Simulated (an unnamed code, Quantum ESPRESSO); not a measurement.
# In2Se2, 1 layer: the upper vacuum level over the valence top of the mesh at a withheld member of a series

How the rows were computed: Quantum ESPRESSO 7.5, PBE, GBRV ultrasoft. Cell and atoms are first relaxed; each strained cell is then held and the atoms relax in it. A periodic run with 15 Å of vacuum in the starting cell gives the vacuum levels, and bands follow along a path. The bands are repeated with spin-orbit coupling and fully relativistic files. The series steps biaxial strain.

| biaxial strain | upper vacuum level over the valence top of the mesh (eV) |
| --- | --- |
| -4 % | 6.104 |
| -3 % | 6.111 |
| -2 % | 6.051 |
| -1 % | 5.992 |
| 0 % | 5.938 |
| 1 % | 5.888 |
| 2 % | 5.843 |
| 3 % | 5.802 |

**Question.** What is the upper vacuum level over the valence top of the mesh at 4 %?

By hand: The rows at 2 % and 3 % give a slope of (5.802 − (5.843))/(3 − (2)) = −0.041, so a straight line gives 5.761 eV. A parabola through these and the row at 1 % gives 5.765 eV.

**Check.** 5.768 eV. The line misses by −0.007 and the parabola by −0.003 eV.

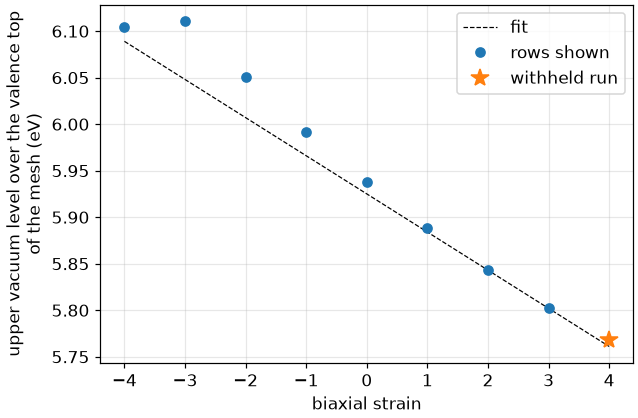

The rows shown, the fit and the withheld run.

Caveats: Semilocal gaps are too small; the 1×1 cell can't ripple over many cells under compression as a free sheet would. These values are without spin-orbit coupling.

Wall times in the study that this comes from, which may hold more runs than are used here (InSe, 4 atoms), all on 16 MPI ranks of Arm Neoverse V2, shared host:

| program | run | level | k-mesh | cutoff | runs | wall time |
| --- | --- | --- | --- | --- | --- | --- |
| Quantum ESPRESSO's pw.x | relaxation of atoms | PBE | 12×12×1 | 50 Ry | 9 | 13 to 95 s each |
| Quantum ESPRESSO's pw.x | SCF | PBE | 12×12×1 | 40 Ry | 9 | 6.5 to 9.4 s each |
| Quantum ESPRESSO's pp.x | post-processing | PBE | – | – | 9 | 0.83 to 0.87 s each |
| Quantum ESPRESSO's pw.x | bands at fixed density | PBE | – | 40 Ry | 9 | 11 to 15 s each |
| Quantum ESPRESSO's pw.x | SCF | PBE, spin-orbit | 6×6×1 | 78 Ry | 9 | 29 to 33 s each |
| Quantum ESPRESSO's pw.x | bands at fixed density | PBE, spin-orbit | – | 78 Ry | 9 | 88 s to 1.7 min each |

Each time is that of one step. Some steps read the files of earlier runs, which need not all be listed here.
